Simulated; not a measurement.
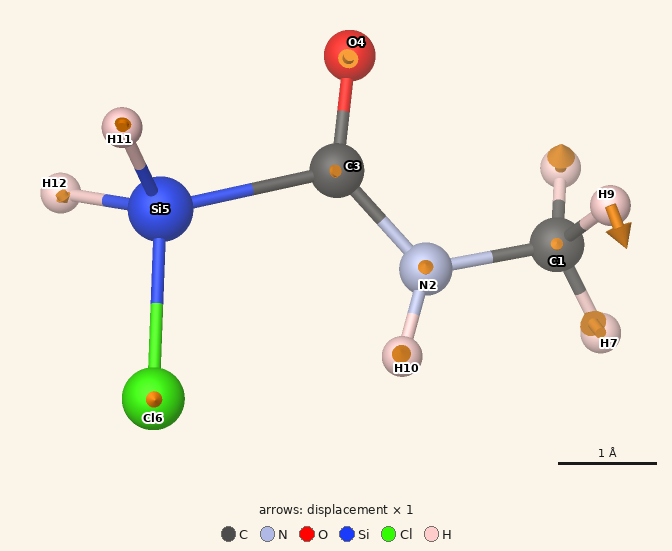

A relaxation of C2H6ClNOSi. The starting structure is drawn; orange arrows show the displacements, at their true length. The two geometries are superimposed by the best rigid fit.

Style: ball-and-stick. Shown at a tilt.

The run was meant to prepare an end point of a later path (hydrogen shift) calculation, from a guessed geometry; whether the relaxed structure still is that end point isn't judged here.

Computed with RKS PBE0-D4/def2-SVP.

Input
```yaml
crystal:
  periodic: [false, false, false]
  atoms:
    - { symbol: C, position_ang: [-1.5288, -1.2766, 0.625] }
    - { symbol: "N", position_ang: [-0.5072, -0.6046, -0.1141] }
    - { symbol: C, position_ang: [0.2503, 0.3781, 0.4557] }
    - { symbol: O, position_ang: [0.2636, 0.7458, 1.6342] }
    - { symbol: Si, position_ang: [1.6176, 1.2611, -0.5982] }
    - { symbol: Cl, position_ang: [1.4417, 0.6433, -2.5356] }
    - { symbol: H, position_ang: [-1.7744, -2.1883, 0.144] }
    - { symbol: H, position_ang: [-1.2553, -1.37, 1.6508] }
    - { symbol: H, position_ang: [-2.4515, -0.5656, 0.6087] }
    - { symbol: H, position_ang: [-0.4304, -0.7637, -1.0898] }
    - { symbol: H, position_ang: [1.4263, 2.7473, -0.5996] }
    - { symbol: H, position_ang: [3.0248, 0.9379, -0.147] }
basis:
  gaussian: { orbitals: def2-SVP }
hamiltonian:
  xc: pbe0
  dispersion: d4
relax:
  f_tol: 0.02
  max_steps: 50
```

Command:
```bash
dft run input.yaml --threads 2 --pin off --max-ram 3072MiB --backend cpu --events-out ev --progress --plain --runs-dir out
```

> What did the optimiser do to the structure, and how much energy did it gain?

The largest move after the best rigid fit is that of H9, 0.48 Å. By element the largest moves are H 0.48 Å, O 0.22 Å, Cl 0.14 Å, N 0.13 Å, C 0.09 Å, Si 0.03 Å. Some distances before and after: C1–H9 1.165 → 1.102 Å, Si5–Cl6 2.041 → 2.088 Å, C1–H7 1.060 → 1.102 Å, C1–H8 1.066 → 1.098 Å. Among the angles between lasting bonds that change: H7–C1–H8 114.9° → 108.9°, N2–C1–H9 105.8° → 111.6°, C3–Si5–H12 113.4° → 109.1°. Among other motions, groups turn about C1–N2 by about 35°. Over 15 accepted moves (17 points after the start) the energy falls by 29.0 kJ/mol. The largest force component goes from 3 to 0.015 eV/Å. The line search rejected the trial steps at points 8, 10 of the run, counted from 0.

Timing: the PBE0-D4/def2-SVP relaxation behind this (12 atoms in its input) took 63 s of wall time on 2 threads of Intel Xeon at 2.6 GHz (Ice Lake), with a peak memory of 0.32 GiB. The host was shared with other jobs. The program was a development build.
